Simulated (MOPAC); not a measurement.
## CH$_{8}$BF$_{2}$PSi$_{2}$: single-point calculation

- system: CH$_{8}$BF$_{2}$PSi$_{2}$, SMILES C[SiH](F)B(F)P[SiH3]
- method: MNDOD, closed shell, in an applied electric field, COSMO solvent methanol (MOPAC 23.2.5)

The geometry: force field.

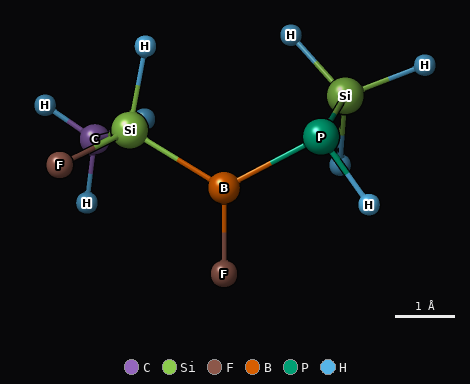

Figure 1. The structure (ball-and-stick view, seen at a tilt).

### Input file (input.mop)
```
MNDOD EPS=32.6 CHARGE=0 1SCF DISP FIELD=(0,0,0.3) AUX(PRECISION=6) T=10M THREADS=1


C  -0.15530 1 -2.28140 1 -0.32050 1
Si  1.16400 1 -1.01290 1 -0.64530 1
F   2.10200 1 -1.54910 1 -1.92910 1
B   0.46710 1  0.71970 1 -1.10530 1
F  -0.43850 1  0.82570 1 -2.29230 1
P   0.70240 1  2.25580 1  0.03000 1
Si -0.77610 1  1.63550 1  1.53380 1
H  -0.80030 1 -1.85780 1  0.49580 1
H   0.23820 1 -3.20290 1 -0.02260 1
H  -0.81890 1 -2.34140 1 -1.22430 1
H   1.97100 1 -0.87070 1  0.59360 1
H  -0.19270 1  3.11410 1 -0.67560 1
H  -2.10900 1  1.30920 1  0.83630 1
H  -0.33290 1  0.47580 1  2.28880 1
H  -1.04290 1  2.72950 1  2.46600 1
```

### File mol.sdf
```

     RDKit          3D

 15 14  0  0  0  0  0  0  0  0999 V2000
   -0.1553   -2.2814   -0.3205 C   0  0  0  0  0  0  0  0  0  0  0  0
    1.1640   -1.0129   -0.6453 Si  0  0  1  0  0  4  0  0  0  0  0  0
    2.1020   -1.5491   -1.9291 F   0  0  0  0  0  0  0  0  0  0  0  0
    0.4671    0.7197   -1.1053 B   0  0  0  0  0  0  0  0  0  0  0  0
   -0.4385    0.8257   -2.2923 F   0  0  0  0  0  0  0  0  0  0  0  0
    0.7024    2.2558    0.0300 P   0  0  0  0  0  0  0  0  0  0  0  0
   -0.7761    1.6355    1.5338 Si  0  0  0  0  0  4  0  0  0  0  0  0
   -0.8003   -1.8578    0.4958 H   0  0  0  0  0  0  0  0  0  0  0  0
    0.2382   -3.2029   -0.0226 H   0  0  0  0  0  0  0  0  0  0  0  0
   -0.8189   -2.3414   -1.2243 H   0  0  0  0  0  0  0  0  0  0  0  0
    1.9710   -0.8707    0.5936 H   0  0  0  0  0  0  0  0  0  0  0  0
   -0.1927    3.1141   -0.6756 H   0  0  0  0  0  0  0  0  0  0  0  0
   -2.1090    1.3092    0.8363 H   0  0  0  0  0  0  0  0  0  0  0  0
   -0.3329    0.4758    2.2888 H   0  0  0  0  0  0  0  0  0  0  0  0
   -1.0429    2.7295    2.4660 H   0  0  0  0  0  0  0  0  0  0  0  0
  2  1  1  0
  3  2  1  0
  4  2  1  0
  5  4  1  0
  6  4  1  0
  7  6  1  0
  8  1  1  0
  9  1  1  0
 10  1  1  0
  2 11  1  1
 12  6  1  0
 13  7  1  0
 14  7  1  0
 15  7  1  0
M  END
$$$$
```

Hardware: 1 thread of Arm Neoverse N1, 98 GiB of memory available, shared host.

Launch command:
```bash
obabel mol.sdf -omop -xk "MNDOD EPS=32.6 CHARGE=0 1SCF DISP FIELD=(0,0,0.3) AUX(PRECISION=6) T=10M THREADS=1" -O input.mop
mopac input.mop
```

### Log
```
MOPAC v23.2.5
MNDOD CALCULATION RESULTS

 *  MNDOD      - The MNDOD Hamiltonian to be used
 *  FIELD      - AN EXTERNAL ELECTRIC FIELD IS TO BE USED
 *
 *
 *
 *                 CHARGE ON SYSTEM = 0
 *
 *
 *
 *  EPS=32.6   - USE COSMO IMPLICIT SOLVATION MODEL
 *  1SCF       - DO 1 SCF AND THEN STOP
 *  THREADS=1  - MULTI-THREADING NOT USED
 *  AUX        - OUTPUT AUXILIARY INFORMATION
 *  DISP       - PRINT DISPERSION AND HYDROGEN BOND ENERGIES
MNDOD EPS=32.6 CHARGE=0 1SCF DISP FIELD=(0,0,0.3) AUX(PRECISION=6) T=10M THREADS=1

   ATOM   CHEMICAL          X               Y               Z
  NUMBER   SYMBOL      (ANGSTROMS)     (ANGSTROMS)     (ANGSTROMS)

     1       C         -0.15530000  *  -2.28140000  *  -0.32050000  *
     2      Si          1.16400000  *  -1.01290000  *  -0.64530000  *
     3       F          2.10200000  *  -1.54910000  *  -1.92910000  *
     4       B          0.46710000  *   0.71970000  *  -1.10530000  *
     5       F         -0.43850000  *   0.82570000  *  -2.29230000  *
     6       P          0.70240000  *   2.25580000  *   0.03000000  *
     7      Si         -0.77610000  *   1.63550000  *   1.53380000  *
     8       H         -0.80030000  *  -1.85780000  *   0.49580000  *
     9       H          0.23820000  *  -3.20290000  *  -0.02260000  *
    10       H         -0.81890000  *  -2.34140000  *  -1.22430000  *
    11       H          1.97100000  *  -0.87070000  *   0.59360000  *
    12       H         -0.19270000  *   3.11410000  *  -0.67560000  *
    13       H         -2.10900000  *   1.30920000  *   0.83630000  *
    14       H         -0.33290000  *   0.47580000  *   2.28880000  *
    15       H         -1.04290000  *   2.72950000  *   2.46600000  *

          CARTESIAN COORDINATES

    NO.       ATOM           X           Y           Z

     1         C         -0.1553     -2.2814     -0.3205
     2        Si          1.1640     -1.0129     -0.6453
     3         F          2.1020     -1.5491     -1.9291
     4         B          0.4671      0.7197     -1.1053
     5         F         -0.4385      0.8257     -2.2923
     6         P          0.7024      2.2558      0.0300
     7        Si         -0.7761      1.6355      1.5338
     8         H         -0.8003     -1.8578      0.4958
     9         H          0.2382     -3.2029     -0.0226
    10         H         -0.8189     -2.3414     -1.2243
    11         H          1.9710     -0.8707      0.5936
    12         H         -0.1927      3.1141     -0.6756
    13         H         -2.1090      1.3092      0.8363
    14         H         -0.3329      0.4758      2.2888
    15         H         -1.0429      2.7295      2.4660

           Empirical Formula: C H8 Si2 F2 B P  =    15 atoms

      MOLECULAR POINT GROUP   :   C1

      RHF CALCULATION, NO. OF DOUBLY OCCUPIED LEVELS = 21

          THE ELECTRIC FIELD IS   0.00000   0.00000   0.30000 VOLTS/ANGSTROM

 -------------------------------------------------------------------------------
 MNDOD EPS=32.6 CHARGE=0 1SCF DISP FIELD=(0,0,0.3) AUX(PRECISION=6) T=10M THREADS=1

     1SCF WAS SPECIFIED, SO BFGS WAS NOT USED
     SCF FIELD WAS ACHIEVED

                              MNDOD CALCULATION

          FINAL HEAT OF FORMATION =       -159.16774 KCAL/MOL =    -665.95784 KJ/MOL

          TOTAL ENERGY            =     -36460.48831 KCAL/MOL = ELECTRONIC ENERGY + CORE-CORE REPULSION + SOLVATION ENERGY
          ENERGY OF ATOMS         =      36301.32057 KCAL/MOL
                              SUM =       -159.16774 KCAL/MOL
          DISPERSION ENERGY       =          0.00000 KCAL/MOL
                              SUM =       -159.16774 KCAL/MOL = FINAL HEAT OF FORMATION

          VAN DER WAALS AREA      =        182.98 SQUARE ANGSTROMS

          TOTAL ENERGY            =      -1581.04541 EV
          ELECTRONIC ENERGY       =      -1655.35255 EV
          CORE-CORE REPULSION     =         74.30714 EV

          DIELECTRIC ENERGY       =         -0.29716 EV
          COSMO AREA              =        182.98 SQUARE ANGSTROMS
          COSMO VOLUME            =        195.98 CUBIC ANGSTROMS

          IONIZATION POTENTIAL    =         10.663353 EV
          HOMO LUMO ENERGIES (EV) =        -10.663 -1.232
          NO. OF FILLED LEVELS    =         21
          MOLECULAR WEIGHT        =        156.0258         POINT GROUP:  C1

          MOLECULAR DIMENSIONS (Angstroms)

            Atom       Atom       Distance
            H    15    F     3     6.89302
            H    12    H     9     5.17852
            H    11    H    10     3.46883

          SCF CALCULATIONS        =          2

          WALL-CLOCK TIME         =      0.031 SECONDS
          COMPUTATION TIME        =      0.033 SECONDS

   ATOM   CHEMICAL          X               Y               Z
  NUMBER   SYMBOL      (ANGSTROMS)     (ANGSTROMS)     (ANGSTROMS)

     1       C         -0.15530000  *  -2.28140000  *  -0.32050000  *
     2      Si          1.16400000  *  -1.01290000  *  -0.64530000  *
     3       F          2.10200000  *  -1.54910000  *  -1.92910000  *
     4       B          0.46710000  *   0.71970000  *  -1.10530000  *
     5       F         -0.43850000  *   0.82570000  *  -2.29230000  *
     6       P          0.70240000  *   2.25580000  *   0.03000000  *
     7      Si         -0.77610000  *   1.63550000  *   1.53380000  *
     8       H         -0.80030000  *  -1.85780000  *   0.49580000  *
     9       H          0.23820000  *  -3.20290000  *  -0.02260000  *
    10       H         -0.81890000  *  -2.34140000  *  -1.22430000  *
    11       H          1.97100000  *  -0.87070000  *   0.59360000  *
    12       H         -0.19270000  *   3.11410000  *  -0.67560000  *
    13       H         -2.10900000  *   1.30920000  *   0.83630000  *
    14       H         -0.33290000  *   0.47580000  *   2.28880000  *
    15       H         -1.04290000  *   2.72950000  *   2.46600000  *

                             CARTESIAN COORDINATES

   1    C       -0.155300000    -2.281400000    -0.320500000
   2   Si        1.164000000    -1.012900000    -0.645300000
   3    F        2.102000000    -1.549100000    -1.929100000
   4    B        0.467100000     0.719700000    -1.105300000
   5    F       -0.438500000     0.825700000    -2.292300000
   6    P        0.702400000     2.255800000     0.030000000
   7   Si       -0.776100000     1.635500000     1.533800000
   8    H       -0.800300000    -1.857800000     0.495800000
   9    H        0.238200000    -3.202900000    -0.022600000
  10    H       -0.818900000    -2.341400000    -1.224300000
  11    H        1.971000000    -0.870700000     0.593600000
  12    H       -0.192700000     3.114100000    -0.675600000
  13    H       -2.109000000     1.309200000     0.836300000
  14    H       -0.332900000     0.475800000     2.288800000
  15    H       -1.042900000     2.729500000     2.466000000

           Empirical Formula: C H8 Si2 F2 B P  =    15 atoms

      MOLECULAR POINT GROUP   :   C1

                  EIGENVALUES
 -44.85348 -43.91470 -31.73245 -22.75182 -20.02708 -18.74151 -17.80913 -16.85481
 -16.63822 -16.46933 -15.87353 -15.57913 -14.93918 -14.86814 -14.49398 -14.02569
 -13.90673 -13.29532 -12.55556 -11.60381 -10.66335  -1.23159  -0.09090   0.33369
   1.22083   1.57099   1.64063   1.82566   2.04637   2.60476   2.90067   3.38931
   3.79114   4.27584   4.91561   5.40533  10.74310  10.90516  11.39446  11.59386
  11.72323  12.39658  12.51620  12.58641  12.77039  12.88197  13.05012  13.18196
  13.33315  13.86595  15.44896

              NET ATOMIC CHARGES AND DIPOLE CONTRIBUTIONS

  ATOM NO.   TYPE          CHARGE      No. of ELECS.   s-Pop       p-Pop       d-Pop
    1          C          -0.269026        4.2690     1.24842     3.02061
    2         Si           0.950877        3.0491     0.96057     1.66030     0.42826
    3          F          -0.269320        7.2693     1.82630     5.44302
    4          B          -0.066602        3.0666     1.32279     1.74381
    5          F          -0.195035        7.1950     1.86811     5.32692
    6          P          -0.153680        5.1537     1.63027     3.40534     0.11807
    7         Si           0.888952        3.1110     1.07187     1.82638     0.21280
    8          H           0.017673        0.9823     0.98233
    9          H           0.061907        0.9381     0.93809
   10          H           0.076061        0.9239     0.92394
   11          H          -0.306674        1.3067     1.30667
   12          H           0.039594        0.9604     0.96041
   13          H          -0.236683        1.2367     1.23668
   14          H          -0.270730        1.2707     1.27073
   15          H          -0.267315        1.2673     1.26731
 DIPOLE           X         Y         Z       TOTAL
 POINT-CHG.     0.160    -1.062     0.482     1.177
 HYBRID        -0.962     0.546    -0.427     1.186
 SUM           -0.802    -0.516     0.055     0.955

          ATOMIC ORBITAL ELECTRON POPULATIONS

     Atom    s        px        py        pz      x^2-y^2     xz        z^2       yz        xy
    1  C   1.24842   1.04457   1.01483   0.96121
    2 Si   0.96057   0.55290   0.59727   0.51012   0.07144   0.10590   0.09393   0.07206   0.08492
    3  F   1.82630   1.82314   1.86945   1.75043
    4  B   1.32279   0.38934   0.83913   0.51533
    5  F   1.86811   1.72002   1.95868   1.64822
    6  P   1.63027   1.29919   1.01475   1.09140   0.01777   0.02819   0.01688   0.02797   0.02726
    7 Si   1.07187   0.62408   0.58560   0.61669   0.04528   0.05052   0.02873   0.06114   0.02713
    8  H   0.98233
    9  H   0.93809
   10  H   0.92394
   11  H   1.30667
   12  H   0.96041
   13  H   1.23668
   14  H   1.27073
   15  H   1.26731

 *                    *
 * JOB ENDED NORMALLY *
 *                    *

 TOTAL JOB TIME:             0.04 SECONDS

 == MOPAC DONE ==
```

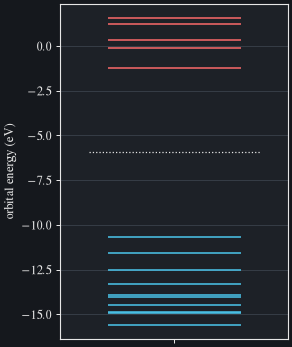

Figure 2. Orbital energies near the frontier; the dotted line parts filled from empty levels, and levels within 0.02 eV of each other stand side by side. Highest filled −10.66 eV, lowest empty −1.23 eV, 9.43 eV apart.

### Results in brief

| quantity | value |
| --- | --- |
| outcome | converged |
| total energy | −58.102347 hartree |
| dispersion energy | 0.000000 hartree |
| heat of formation | −159.17 kcal/mol |
| basis functions | 51 |
| HOMO | −10.66 eV |
| LUMO | −1.23 eV |
| dipole moment | 0.96 D |
| peak memory | 0.12 GiB |

### Remarks

MOPAC's energies along a path are heats of formation.
